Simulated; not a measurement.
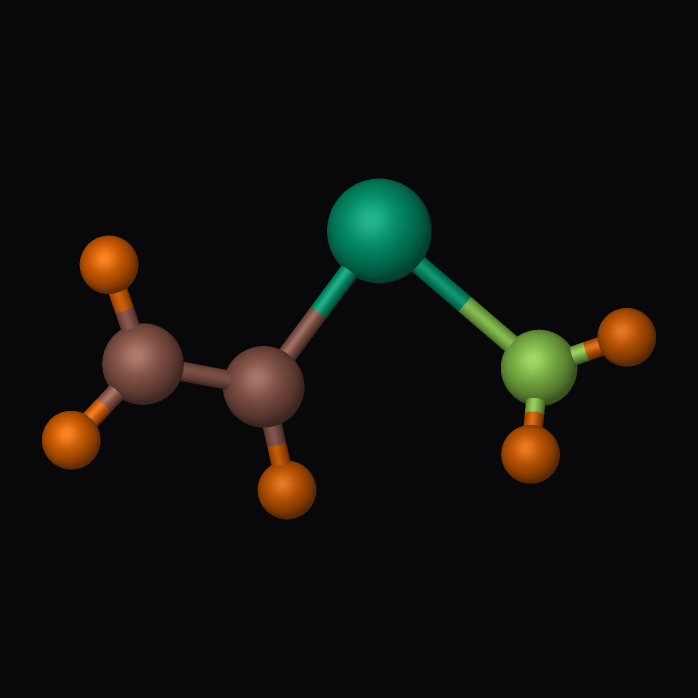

The picture comes from a calculation with the program.

A ball-and-stick model of a molecule. Colours: oxygen green, aluminium teal, carbon brown, hydrogen orange.

Describe the molecule.

It has 9 atoms: 2 carbon, 5 hydrogen, 1 aluminium and 1 oxygen (C2H5AlO). This geometry has C1 symmetry. Coordination, clear cases only: 1 Al bent; 2 C trigonal planar.

The PBE0-D4/def2-TZVP run behind this (9 atoms in its input) took 53 s on 2 threads of Arm Neoverse V1. The host was shared, and the program was a development build.
